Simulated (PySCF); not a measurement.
# BrF at other levels of theory, part 2 of 2

PySCF 2.14.0; each run moves one setting of the base script, with the edits that it forces. Earlier steps stand in the parts before.

### Step 6. Population analysis

Edit 4 changes step after the SCF: mp2 → analyze.

input.py

```python
from pyscf import gto, scf

mol = gto.M(
    atom='Br 0 0 0; F 0 0 1.73',
    basis='x2c-svpall',
    charge=0,
    spin=0,
    verbose=4,
)
mf = scf.RHF(mol)
mf = mf.sfx2c1e()
mf.kernel()
mf.analyze()
print('orbital energies (hartree):', mf.mo_energy[..., max(0, mol.nelec[1]-3):mol.nelec[0]+3].round(4))
```

Started as:

```bash
> OMP_NUM_THREADS=1 python input.py
```

Standard output:

```text
[... 40 set-up lines left out, the same as in an earlier log ...]
init E= -2703.31629295346
  HOMO = -0.360750203731543  LUMO = -0.140133243881179  gap/eV = 6.00329
cycle= 1 E= -2703.32549075519  delta_E= -0.0092  |g|= 0.362  |ddm|= 1.64
  HOMO = -0.467671372898129  LUMO = 0.0370000524053276  gap/eV = 13.73281
cycle= 2 E= -2703.3444005943  delta_E= -0.0189  |g|= 0.202  |ddm|= 0.402
  HOMO = -0.450725862623399  LUMO = 0.046845235282222  gap/eV = 13.53960
cycle= 3 E= -2703.35036025633  delta_E= -0.00596  |g|= 0.0352  |ddm|= 0.138
  HOMO = -0.447070823554217  LUMO = 0.0551080417229985  gap/eV = 13.66498
cycle= 4 E= -2703.35060372893  delta_E= -0.000243  |g|= 0.00713  |ddm|= 0.0261
  HOMO = -0.447877258756577  LUMO = 0.054786235149566  gap/eV = 13.67817
cycle= 5 E= -2703.35061950642  delta_E= -1.58e-05  |g|= 0.00191  |ddm|= 0.00791
  HOMO = -0.447827391760376  LUMO = 0.0549309359486867  gap/eV = 13.68075
cycle= 6 E= -2703.35062022043  delta_E= -7.14e-07  |g|= 0.000498  |ddm|= 0.00168
  HOMO = -0.447833071175193  LUMO = 0.0548872831716931  gap/eV = 13.67972
cycle= 7 E= -2703.35062030989  delta_E= -8.95e-08  |g|= 0.000131  |ddm|= 0.000611
  HOMO = -0.447813668244599  LUMO = 0.0549002257179407  gap/eV = 13.67954
cycle= 8 E= -2703.35062031814  delta_E= -8.25e-09  |g|= 3.51e-05  |ddm|= 0.000195
  HOMO = -0.447812121475225  LUMO = 0.0548994619765519  gap/eV = 13.67948
cycle= 9 E= -2703.35062031897  delta_E= -8.32e-10  |g|= 5.5e-06  |ddm|= 7.5e-05
  HOMO = -0.447811600669862  LUMO = 0.0548998077402452  gap/eV = 13.67947
Extra cycle  E= -2703.35062031898  delta_E= -1.27e-11  |g|= 2.16e-06  |ddm|= 8.06e-06
converged SCF energy = -2703.35062031898
**** SCF Summaries ****
Total Energy =                       -2703.350620318984966
Nuclear Repulsion Energy =              96.353075976763023
One-electron Energy =                -3952.832383369867784
Two-electron Energy =                 1153.128687074119398
Two-electron Coulomb Energy =         1254.369198813839830
DFT Exchange-Correlation Energy =     -101.240511739720432
HOMO-LUMO gap [eV] =                    13.679474190905289
**** MO energy ****
MO #1   energy= -498.169078171     occ= 2
MO #2   energy= -67.1138539000055  occ= 2
MO #3   energy= -59.0293221643866  occ= 2
MO #4   energy= -59.0260290657936  occ= 2
MO #5   energy= -59.0260290657866  occ= 2
MO #6   energy= -26.3421100361714  occ= 2
MO #7   energy= -10.2355513120007  occ= 2
MO #8   energy= -7.60194799442821  occ= 2
MO #9   energy= -7.58538413278212  occ= 2
MO #10  energy= -7.58538413277598  occ= 2
MO #11  energy= -3.21173889626183  occ= 2
MO #12  energy= -3.20381117132353  occ= 2
MO #13  energy= -3.20381117131216  occ= 2
MO #14  energy= -3.18437469717898  occ= 2
MO #15  energy= -3.18437469715971  occ= 2
MO #16  energy= -1.58436790044845  occ= 2
MO #17  energy= -1.05209711950911  occ= 2
MO #18  energy= -0.694704388662247 occ= 2
MO #19  energy= -0.694704388641899 occ= 2
MO #20  energy= -0.663202239834908 occ= 2
MO #21  energy= -0.447811600680988 occ= 2
MO #22  energy= -0.447811600669862 occ= 2
MO #23  energy= 0.0548998077402452 occ= 0
MO #24  energy= 0.464099189798764  occ= 0
MO #25  energy= 0.699812985758545  occ= 0
MO #26  energy= 0.699812985768437  occ= 0
MO #27  energy= 0.708325840414083  occ= 0
MO #28  energy= 0.708325840428871  occ= 0
MO #29  energy= 0.75792022275157   occ= 0
MO #30  energy= 0.810238144093178  occ= 0
MO #31  energy= 0.81023814410303   occ= 0
MO #32  energy= 0.96056889552954   occ= 0
MO #33  energy= 1.49341098013856   occ= 0
MO #34  energy= 1.52337550387441   occ= 0
MO #35  energy= 1.52337550388943   occ= 0
MO #36  energy= 1.98238365431088   occ= 0
MO #37  energy= 3.40868980822571   occ= 0
MO #38  energy= 3.40868980823701   occ= 0
MO #39  energy= 3.43401198190945   occ= 0
MO #40  energy= 3.43401198191348   occ= 0
MO #41  energy= 3.68761794001629   occ= 0
MO #42  energy= 3.8450330293748    occ= 0
MO #43  energy= 3.84503302938408   occ= 0
MO #44  energy= 3.94558284890361   occ= 0
MO #45  energy= 3.94558284890631   occ= 0
MO #46  energy= 4.04077448460181   occ= 0
 ** Mulliken pop on meta-lowdin orthogonal AOs  **
 ** Mulliken pop  **
pop of  0 Br 1s           2.00000
pop of  0 Br 2s           2.00000
pop of  0 Br 3s           1.99680
pop of  0 Br 4s           1.95009
pop of  0 Br 5s           0.00356
pop of  0 Br 2px          2.00000
pop of  0 Br 2py          2.00000
pop of  0 Br 2pz          2.00000
pop of  0 Br 3px          2.00000
pop of  0 Br 3py          2.00000
pop of  0 Br 3pz          1.99992
pop of  0 Br 4px          1.99828
pop of  0 Br 4py          1.99828
pop of  0 Br 4pz          0.62557
pop of  0 Br 5px          0.00067
pop of  0 Br 5py          0.00067
pop of  0 Br 5pz          0.00799
pop of  0 Br 3dxy         2.00000
pop of  0 Br 3dyz         1.99998
pop of  0 Br 3dz^2        1.99993
pop of  0 Br 3dxz         1.99998
pop of  0 Br 3dx2-y2      2.00000
pop of  0 Br 4dxy         0.00000
pop of  0 Br 4dyz         0.00437
pop of  0 Br 4dz^2        0.00959
pop of  0 Br 4dxz         0.00437
pop of  0 Br 4dx2-y2      0.00000
pop of  0 Br 5dxy         0.00000
pop of  0 Br 5dyz         0.00005
pop of  0 Br 5dz^2        0.00042
pop of  0 Br 5dxz         0.00005
pop of  0 Br 5dx2-y2      0.00000
pop of  1 F 1s            1.99999
pop of  1 F 2s            1.91607
pop of  1 F 3s            0.00142
pop of  1 F 2px           1.99483
pop of  1 F 2py           1.99483
pop of  1 F 2pz           1.48483
pop of  1 F 3px           0.00108
pop of  1 F 3py           0.00108
pop of  1 F 3pz           0.00129
pop of  1 F 3dxy          0.00000
pop of  1 F 3dyz          0.00074
pop of  1 F 3dz^2         0.00252
pop of  1 F 3dxz          0.00074
pop of  1 F 3dx2-y2       0.00000
 ** Mulliken atomic charges  **
charge of    0Br =      0.39943
charge of    1F =     -0.39943
Dipole moment(X, Y, Z, Debye): -0.00000, -0.00000, -1.98151
orbital energies (hartree): [-0.6632 -0.4478 -0.4478  0.0549  0.4641  0.6998]
```

Run time: 0.94 s. Hardware: 1 thread of Arm Neoverse V2, shared host.

This run: E(SCF) = -2703.350620 Eh (no change), 9 cycles, μ = 1.98 D.

### Step 7. Side by side

This closing draws on all 2 parts.

```tsv
run	E(SCF) (hartree)	from base (eV)	cycles	gap (eV)	SCF dipole (D)	after the SCF
base	-2703.350620	0	9	13.68	1.98	MP2 correlation -11.477 eV, core frozen
TDA	-2703.350620	0.0000	9	13.68	1.98	lowest root found 4.31 eV
MP2	-2703.350620	0.0000	9	13.68	1.98	MP2 correlation -12.489 eV
0.5*hf+0.5*b88,lyp (RKS)	-2705.525303	not comparable	9	8.38	1.72	n/a
population analysis	-2703.350620	0.0000	9	13.68	1.98	n/a
```

Wall time on 1 thread of Arm Neoverse V2, shared host, start-up included: base 0.97 s; TDA 1.4 s; MP2 0.93 s; 0.5*hf+0.5*b88,lyp (RKS) 1.9 s; population analysis 0.94 s.

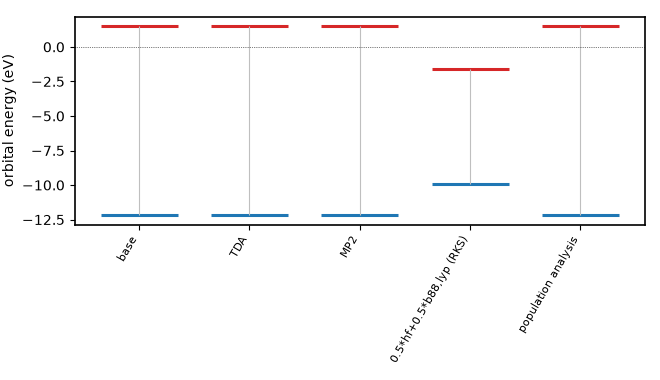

Highest filled (blue) and lowest empty (red) level of each run.

What this shows: A lower total energy from another functional means nothing by itself.
